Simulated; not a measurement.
# Mo/MgO/TiC: current against voltage, part 4 of 5

Wanted: I(V) for Mo/MgO/TiC. The lower electrode is Mo bcc(001), the upper one TiC rock salt(001); the barrier is MgO rock salt(001) (non-polar). In the first transport cell, after relaxation, the nearest pair of electrode and barrier is Mo–O at 2.23 Å, along the normal, at the lower face and C–Mg at 2.26 Å, along the normal, at the upper one. All share a net of side 3.005 Å, which strains the lower electrode by -4.6 %, the upper one by -1.8 % and the barrier by +0.0 %, against typed lattice constants near PBE's. The first steps treat the bulk electrodes alone.

PBE DFT, plane waves, PAW files (the session's first sound run).

So far. Step 4 (Relaxing the interfaces): The largest force component on a free atom ends at 0.018 eV/Å. At one or more of this run's solves the program warned of density in the dipole ramp over its bound, where dipole, forces and levels can be off.

### 5. Current under bias (continued)

Level of this step: PBE DFT, plane waves, PAW files; current against voltage, self-consistent between two reservoirs.

The Hartree potential energy less that at 0 V, planar mean by z:

| z (Å) | 0.15 V (eV) | 1 V (eV) | 1.6 V (eV) | -0.15 V (eV) | -1 V (eV) | -1.6 V (eV) |
| --- | --- | --- | --- | --- | --- | --- |
| 0 | 0.00738 | 0.0510 | 0.0816 | -0.00836 | -0.0550 | -0.0827 |
| 5 | 0.0753 | 0.504 | 0.807 | -0.0758 | -0.507 | -0.808 |
| 10 | 0.0777 | 0.519 | 0.830 | -0.0780 | -0.520 | -0.830 |
| 15 | 0.0776 | 0.518 | 0.829 | -0.0770 | -0.514 | -0.820 |
| 20 | 0.0778 | 0.519 | 0.830 | -0.0774 | -0.516 | -0.824 |
| 25 | 0.0771 | 0.515 | 0.824 | -0.0775 | -0.516 | -0.822 |
| 30 | 0.0115 | 0.0746 | 0.120 | -0.0116 | -0.0784 | -0.127 |
| 35 | -0.0671 | -0.450 | -0.718 | 0.0671 | 0.447 | 0.705 |
| 40 | -0.0705 | -0.472 | -0.755 | 0.0707 | 0.472 | 0.751 |
| 45 | -0.0706 | -0.471 | -0.754 | 0.0717 | 0.478 | 0.762 |
| 50 | -0.0720 | -0.480 | -0.768 | 0.0721 | 0.481 | 0.769 |
| 55 | -0.0718 | -0.480 | -0.768 | 0.0716 | 0.478 | 0.766 |
| 60 | -0.0552 | -0.368 | -0.592 | 0.0549 | 0.367 | 0.590 |

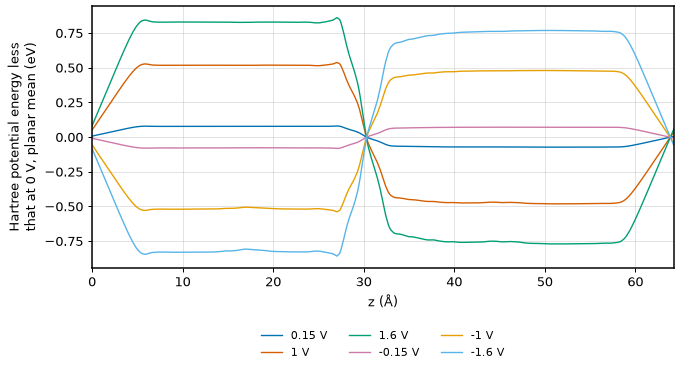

Hartree potential energy less that at 0 V, planar mean, plotted against z.

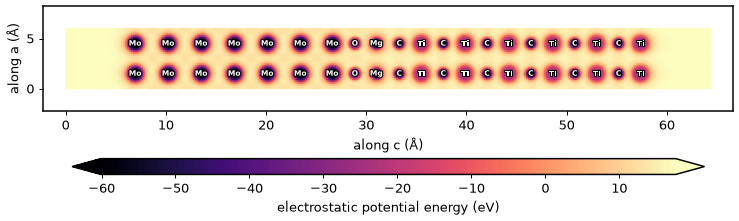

Electrostatic potential energy in the ca plane at fractional y = 0.000, with atoms of Mo and O and Mg and C and Ti within 0.2 Å of it. With pseudopotentials it is smooth inside the atoms' cores, unlike the true potential. The map starts off the cell's origin, so that atoms lie inside it.

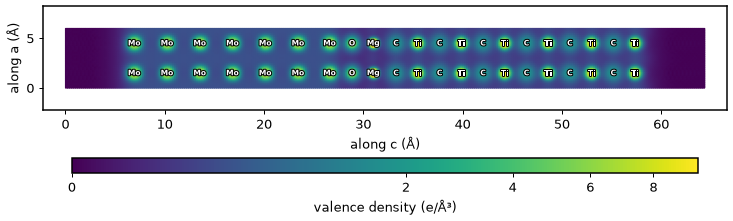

Valence density in the ca plane at fractional y = 0.000, with atoms of Mo and O and Mg and C and Ti within 0.2 Å of it. It is the smooth field of the valence electrons, not physical close to the nuclei. The map starts off the cell's origin, so that atoms lie inside it. The colour scale is stretched toward low values.

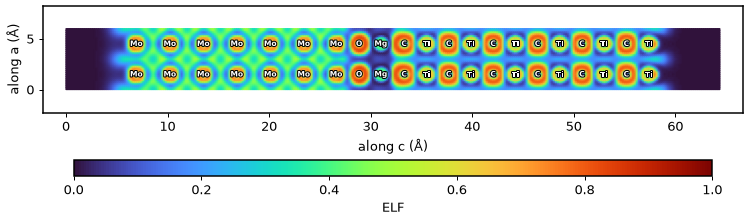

ELF in the ca plane at fractional y = 0.000, with atoms of Mo and O and Mg and C and Ti within 0.2 Å of it. It is the smooth field of the valence electrons, not physical close to the nuclei. The map starts off the cell's origin, so that atoms lie inside it.

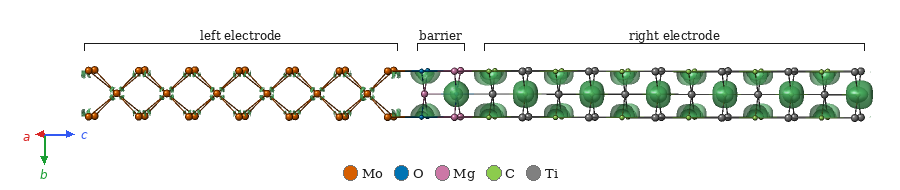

Surface of ELF = 0.75.

All 7 points reached self-consistency. On every other mesh point the currents change by up to 25 %. The leads' potential repeats within 33 meV.

### 6. Transmission over a wide range of energy

This step: PBE DFT, plane waves, PAW files; ballistic transmission by layer matching between semi-infinite leads.

System of this step: Mo/MgO/TiC. The cell holds 39 atoms: 11 Mo, 2 O, 2 Mg, 12 C and 12 Ti. Cell: a = 3.005 Å, b = 3.005 Å, c = 61.097 Å, α = 90.0°, β = 90.0°, γ = 90.0°. Regions: left electrode, 11 atoms (11 Mo); barrier, 4 atoms (2 O and 2 Mg); right electrode, 24 atoms (12 C and 12 Ti). Vacuum lies along c.

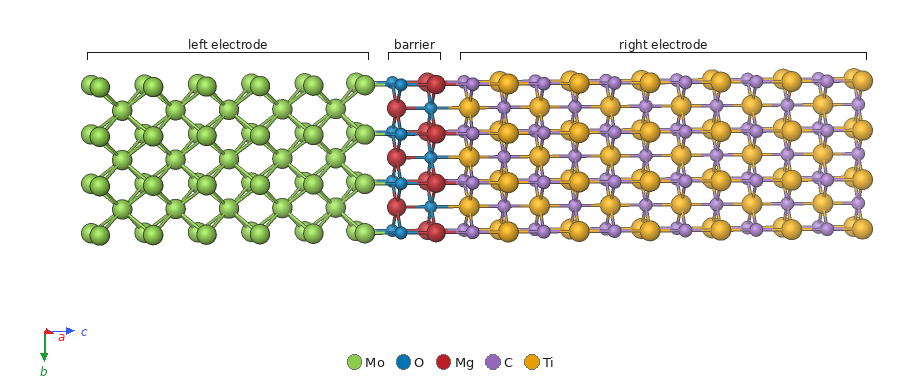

The cell of this step (molybdenum green, oxygen blue, magnesium red, carbon purple, titanium orange). 1×3×1 cells are drawn. Some periodic images of atoms are drawn too.

The relaxed core is set between ideal electrode layers (this cell holds 2 atomic planes between the electrodes; where that differs from the relaxed slab, whole periods were copied in or cut out without a new relaxation), which the solver continues as semi-infinite leads. A wide energy window on a coarse mesh (12×12) shows where the Fermi level lies against the barrier's bands; the projected density of states shows how far the metals' states reach in.

input.yaml reads:

```yaml
crystal:
  lattice:
    - [3.005, 0.0, 0.0]
    - [0.0, 3.005, 0.0]
    - [0.0, 0.0, 61.0966114073]
  atoms:
    - { symbol: Mo, position: [0.0, 0.0, 0.114572639] }
    - { symbol: Mo, position: [0.5, 0.5, 0.1415509733] }
    - { symbol: Mo, position: [0.0, 0.0, 0.1685293077] }
    - { symbol: Mo, position: [0.5, 0.5, 0.1955076421] }
    - { symbol: Mo, position: [0.0, 0.0, 0.2224859765] }
    - { symbol: Mo, position: [0.5, 0.5, 0.2494643108] }
    - { symbol: Mo, position: [0.0, 0.0, 0.2764426452] }
    - { symbol: Mo, position: [0.5, 0.5, 0.3034209796] }
    - { symbol: Mo, position: [0.0, 0.0, 0.330399314] }
    - { symbol: Mo, position: [0.5, 0.5, 0.3573776484] }
    - { symbol: Mo, position: [0.0, 0.0, 0.3824768655] }
    - { symbol: O, position: [0.0, 0.0, 0.4190257732] }
    - { symbol: Mg, position: [0.5, 0.5, 0.418935913] }
    - { symbol: O, position: [0.5, 0.5, 0.4533944158] }
    - { symbol: Mg, position: [0.0, 0.0, 0.4544639914] }
    - { symbol: C, position: [0.0, 0.0, 0.4914408578] }
    - { symbol: Ti, position: [0.5, 0.5, 0.4922946096] }
    - { symbol: C, position: [0.5, 0.5, 0.5275021884] }
    - { symbol: Ti, position: [0.0, 0.0, 0.5275021884] }
    - { symbol: C, position: [0.0, 0.0, 0.5632947057] }
    - { symbol: Ti, position: [0.5, 0.5, 0.5632947057] }
    - { symbol: C, position: [0.5, 0.5, 0.5990872229] }
    - { symbol: Ti, position: [0.0, 0.0, 0.5990872229] }
    - { symbol: C, position: [0.0, 0.0, 0.6348797402] }
    - { symbol: Ti, position: [0.5, 0.5, 0.6348797402] }
    - { symbol: C, position: [0.5, 0.5, 0.6706722575] }
    - { symbol: Ti, position: [0.0, 0.0, 0.6706722575] }
    - { symbol: C, position: [0.0, 0.0, 0.7064647747] }
    - { symbol: Ti, position: [0.5, 0.5, 0.7064647747] }
    - { symbol: C, position: [0.5, 0.5, 0.742257292] }
    - { symbol: Ti, position: [0.0, 0.0, 0.742257292] }
    - { symbol: C, position: [0.0, 0.0, 0.7780498093] }
    - { symbol: Ti, position: [0.5, 0.5, 0.7780498093] }
    - { symbol: C, position: [0.5, 0.5, 0.8138423265] }
    - { symbol: Ti, position: [0.0, 0.0, 0.8138423265] }
    - { symbol: C, position: [0.0, 0.0, 0.8496348438] }
    - { symbol: Ti, position: [0.5, 0.5, 0.8496348438] }
    - { symbol: C, position: [0.5, 0.5, 0.885427361] }
    - { symbol: Ti, position: [0.0, 0.0, 0.885427361] }
kpoints:
  mp_grid: { grid: [10, 10, 1] }
scf:
  occupations: { method: fermi_dirac, width: 0.1 }
  max_iter: 150
hamiltonian:
  xc: pbe
output:
  transmission:
    kmesh: [12, 12]
    e_range: [-2, 3]
    de: 0.1
    leads: [[4, 5], [27, 29]]
  dos: { projected: true, e_range: [-6, 5], de: 0.05 }
  write_potential: true
  write_density: true
  volumetric_format: npy
```

Launch:

```
$ dft run input.yaml --threads 8 --pin off --max-ram 20480MiB --backend cpu --events-out ev --progress --plain --runs-dir out
```

Numbers of over 12 decimals in the logs are rounded to 6 here.

Log:

```text
[...]
Crystal: 39 atoms, lattice volume = 551.704 Å³
Basis set: ecut = 420 eV, 10581 PW (Γ)
Bands: 228, of which v1, the nominal top of the filled ones, is band 189 counted from 1 (188 counted from 0)
Symmetry: 8 space group operations
[...]
k-points: 21 of 100
[...]
SCF iter   1: F=—  HF=-92525.987645 eV  |F-HF|=—  |Δ(HF+E_count)|=         —  Δρ=1.10e-2  dr2=8.21e1  ethr=1.77e-3  ⟨swp⟩=7.5  Hψ=21838  notcnv=0
[...]
SCF iter  10: F=-92525.664156 eV  HF=-92525.664156 eV  |F-HF|=5.17e-8  |Δ(HF+E_count)|=   2.73e-8  Δρ=2.66e-6  dr2=7.57e-8  ethr=2.65e-11  ⟨swp⟩=8.3  Hψ=14438  notcnv=0
the search or the solves at the SCF's close seem to have found levels that the self-consistency loop had missed (the run counts 1). By its estimate they hold under 1e-12 electrons; where the run keeps them, the occupations were computed again with them
SCF 1 converged in 10 iterations: F = -92525.664156 eV  dr2 = 7.57e-8
[...]
transmission: 141 of 1344 steps passed
transmission: 272 of 1344 steps passed
[...]
transmission: 1344 of 1344 steps passed
[...]
SCF converged after 10 iterations
Free energy (F): -92525.664156 eV
[...]
Internal energy: -92525.204691 eV  (E = F + TS)
E sigma→0 (E₀):  -92525.434423 eV
Entropy (-TS):   -0.459465 eV (-11.781 meV/atom)
Fermi energy:    13.088822 eV
[...]
--- Band table (eV; the first three rows and the last of 21) ---
  k-point 0: bands = [... 185 lower, 13.1067, 13.1414, 13.1414, 13.1780, 13.1780, 13.1944, 13.1944, 13.3279, ... 35 higher]
  k-point 1: bands = [... 185 lower, 13.0516, 13.0982, 13.1057, 13.2148, 13.2611, 13.3115, 13.3408, 13.4226, ... 35 higher]
  k-point 2: bands = [... 185 lower, 12.4174, 12.5237, 12.9873, 13.0714, 13.2214, 13.2958, 13.4111, 13.5483, ... 35 higher]
  k-point 20: bands = [... 185 lower, 13.2515, 13.2515, 13.4620, 13.4620, 13.7361, 13.7361, 14.2834, 14.2834, ... 35 higher]
--- Transmission ---
  basis      : 81 plane waves across, 48 finite elements along
  points     : 28, standing for a mesh of 12 x 12
  energies   : 51 from -2.000000 to 3.000000 eV about the Fermi level, 0.100000 eV apart; the leads are filled to 0.000000 eV, and channels, transmission and decay are at 0.000000 eV
  crystal 0  : Mo1, at the sites [4, 5], period 1.6483 Å, over 16.48 Å; its Hamiltonian steps by up to 41.4 meV: too much for a lead, lay more layers or, if its atoms are ordered, name the step of that order
    offset         : up to 0.0000 Å between an atom of the period and one for which it stands
    channels       : 1.652778e0 a spin
    conductance    : none, the energies end too early or step too widely for 300 K: set another output.transmission.e_range or a lower de, or, where they end at an eighth of basis.ecutwfc, a higher one
    slowest decay  : 0.0872 /Å at (0.2500, 0.1667)
  crystal 1  : C1Ti1, at the sites [27, 29], period 2.1868 Å, over 24.05 Å; its Hamiltonian steps by up to 2.2 meV
[...]
channels       : 3.888889e-1 a spin
[...]
slowest decay  : 0.0250 /Å at (0.1667, 0.1667)
  junction   : crystal 0 to crystal 1, 15.12 to 41.37 Å
    transmission   : 6.517095e-4 a spin
[...]
```

It took 2.3 min on 8 threads of Arm Neoverse V2, shared host; peak memory 6.4 GiB.

Numbers from this step:

| Quantity | Value |
| --- | --- |
| free energy | -92525.6642 eV |
| Fermi energy | 13.09 eV |
| level to which the leads are filled | 0 eV from the Fermi level |
| transmission at the Fermi level (a spin, zone mean) | 6.52e-4 |
| channels of the lower lead | 1.653 |
| channels of the upper lead | 0.3889 |
| potential step in the lower lead | 41.4 meV |
| potential step in the upper lead | 2.2 meV |

One spin. Transmission, zone mean against energy, zero at the Fermi level:

| energy (eV) | transmission, zone mean |
| --- | --- |
| -2.00 | 0.0178 |
| -1.70 | 0.0183 |
| -1.40 | 0.0140 |
| -1.10 | 0.00773 |
| -0.80 | 0.00134 |
| -0.50 | 7.2e-4 |
| -0.20 | 2.7e-4 |
| 0.00 | 6.5e-4 |
| 0.10 | 9.8e-4 |
| 0.40 | 6.5e-4 |
| 0.60 | 7.7e-4 |
| 0.90 | 0.00320 |
| 1.20 | 0.00897 |
| 1.50 | 0.00564 |
| 1.70 | 0.0567 |
| 1.80 | 0.0144 |
| 2.10 | 0.0876 |
| 2.40 | 0.0750 |
| 2.60 | 0.166 |
| 2.70 | 0.109 |
| 2.80 | 0.164 |
| 3.00 | 0.117 |

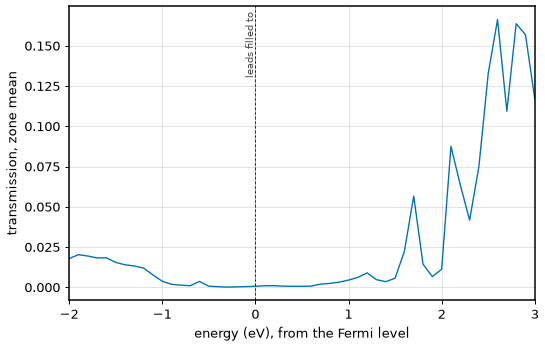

Transmission, zone mean, plotted against energy.

One spin. Open channels, zone mean against energy, zero at the Fermi level:

| energy (eV) | lower lead | upper lead |
| --- | --- | --- |
| -2.00 | 2.19 | 1.78 |
| -1.70 | 2.53 | 1.49 |
| -1.40 | 2.28 | 1.22 |
| -1.10 | 1.90 | 0.944 |
| -0.80 | 1.62 | 0.722 |
| -0.50 | 1.62 | 0.556 |
| -0.20 | 1.65 | 0.278 |
| 0.00 | 1.65 | 0.389 |
| 0.10 | 1.82 | 0.528 |
| 0.40 | 2.04 | 0.431 |
| 0.60 | 2.32 | 0.535 |
| 0.90 | 2.24 | 0.799 |
| 1.20 | 2.06 | 0.993 |
| 1.50 | 1.76 | 0.938 |
| 1.80 | 1.51 | 1.28 |
| 2.10 | 1.87 | 1.29 |
| 2.40 | 1.99 | 1.79 |
| 2.70 | 2.43 | 1.62 |
| 3.00 | 2.29 | 2.22 |

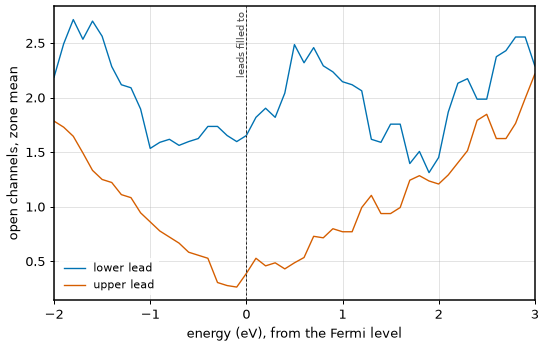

Open channels, zone mean against energy.

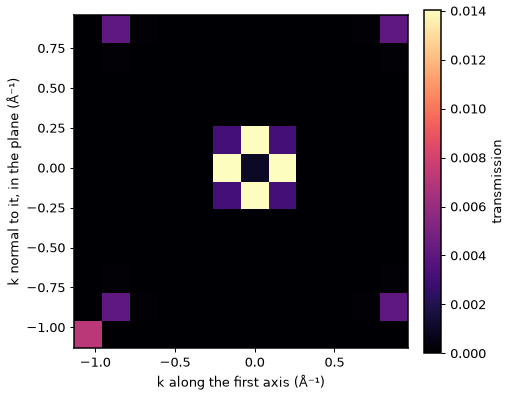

Transmission over k1 and k2. At 0.0000 eV from the Fermi level.

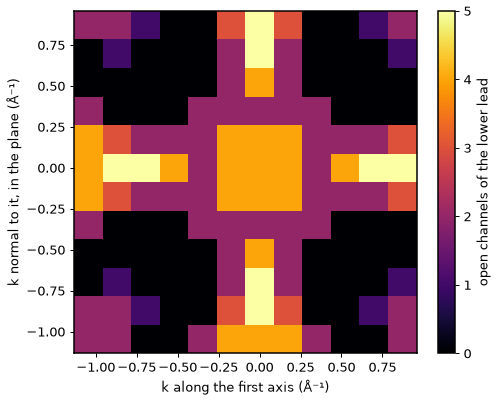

Open channels of the lower lead over k1 and k2. At 0.0000 eV from the Fermi level.

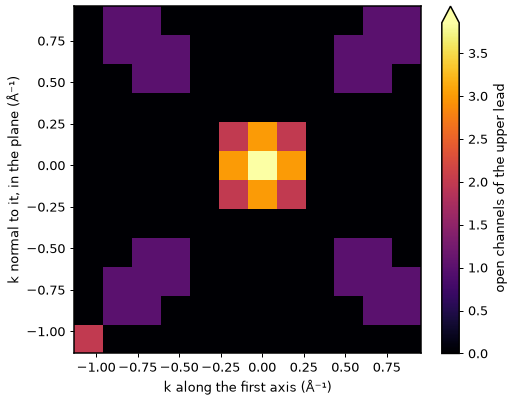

Open channels of the upper lead over k1 and k2. At 0.0000 eV from the Fermi level.

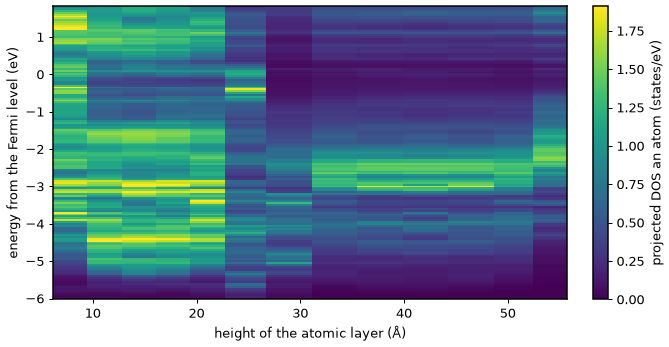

Projected DOS an atom over height of the atomic layer and energy from the Fermi level. Layers: Mo Mo Mo Mo Mo Mo Mo Mo Mo Mo Mo MgO MgO TiC TiC TiC TiC TiC TiC TiC TiC TiC TiC TiC TiC; projections on atoms miss part of the total, and the computed bands can run out at the top of the range; a column is the mean of 2 neighbouring layers, the last of those left over.

At the Fermi level the transmission is 6.5e-4, as a zone mean for one spin on this coarse mesh. At the Fermi level the layers of this cell's barrier hold from 0.013 to 0.073 states an eV and atom. In the worse lead the potential repeats within 41 meV, which the program flags as too much for a lead, so G carries that doubt.

(Part 4 of 5 ends here.)

[Logs are printed without paths, hosts, clocks, repeated set-up lines and the standing remarks that a program may print on its own settings, such as how far it seeks lower states.]

[Hosts, paths, dates, database ids (printed as entryN), source tags and the programs' standing remarks are cut or masked in the printed files.]
